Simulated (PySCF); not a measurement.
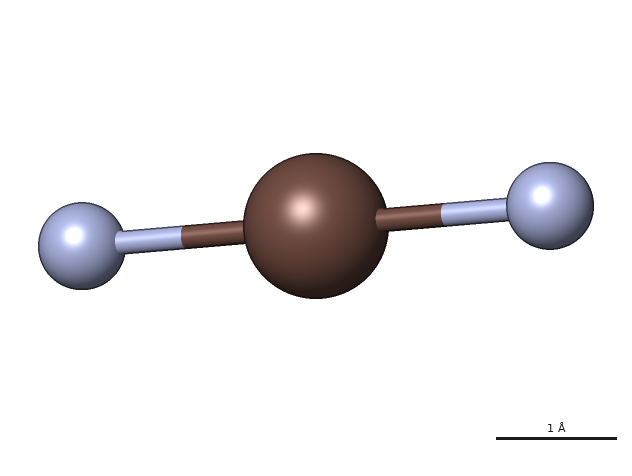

A ball-and-stick model of a molecule. Every bond is drawn as one stick, whatever its order. Colours: astatine brown, fluorine light blue.

The species has charge −1 and is a spin singlet.

Question: Give the formula.

Answer: AtF₂⁻, 3 atoms: 1 astatine and 2 fluorine.

Question: Count the bonded pairs by element.

Answer: 2 At–F. Sticks follow a distance rule.

Question: What is the point group of this geometry?

Answer: D∞h.

The parts below concern this one geometry. Atoms keep their numbers from picture to picture. Computed geometry: PBE0/def2-TZVPD with core potentials optimisation.

**Vibrations**

Harmonic vibrations computed with RKS-based PBE0, At def2-TZVPD with ECP60, F def2-TZVPD; scalar-relativistic core potentials; density fitting (PySCF 2.14.0) at a stationary point of the same level.

Question: List the wavenumbers.

Answer: 4 modes: 160, 160, 397, 439 cm⁻¹.

**Levels of theory compared**

Program: PySCF 2.14.0.

At this fixed geometry, give HOMO energy (eV) at these levels: B3LYP/def2-TZVPD with core potentials; HF/def2-TZVPD with core potentials; LC-wPBE/def2-TZVPD with core potentials; LDA/def2-TZVPD with core potentials; PBE/def2-TZVPD with core potentials; PBE0/def2-TZVPD with core potentials; TPSSh/def2-TZVPD with core potentials; r2SCAN/def2-TZVPD with core potentials.

```
                                  level  HOMO energy (eV)
  B3LYP/def2-TZVPD with core potentials             −1.74
     HF/def2-TZVPD with core potentials             −4.74
LC-wPBE/def2-TZVPD with core potentials             −4.52
    LDA/def2-TZVPD with core potentials             −0.89
    PBE/def2-TZVPD with core potentials             −0.71
   PBE0/def2-TZVPD with core potentials             −1.95
  TPSSh/def2-TZVPD with core potentials             −1.27
 r2SCAN/def2-TZVPD with core potentials             −0.99
```

**Thermal motion**

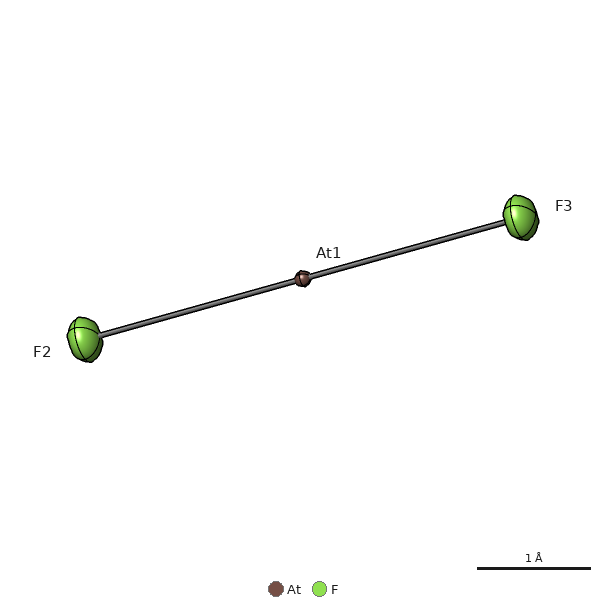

Displacement ellipsoids at the 50 % level, enlarged 2 times, from the internal vibrations of the free molecule (harmonic, no overall translation or rotation; no half-axis is drawn under 0.075 Å). Vibrations computed with RKS-based PBE0, At def2-TZVPD with ECP60, F def2-TZVPD; scalar-relativistic core potentials; density fitting (PySCF 2.14.0). Temperature: 200 K.

Question: Which atom moves most?

Answer: F2, F3, with U_eq = 0.0037 Å².

Give the displacement parameters, one line for each set of equivalent atoms.

```csv
atom,U_eq (Å²),rms amplitudes (Å)
At1,0.00011,"0.006, 0.012, 0.012"
"F2, F3",0.0037,"0.047, 0.067, 0.067"
```

Cost: 8 timed runs behind this (inputs of 3 atoms) took 1.8 to 42 s of wall time each (median 15 s), on 4 threads (processor not recorded).
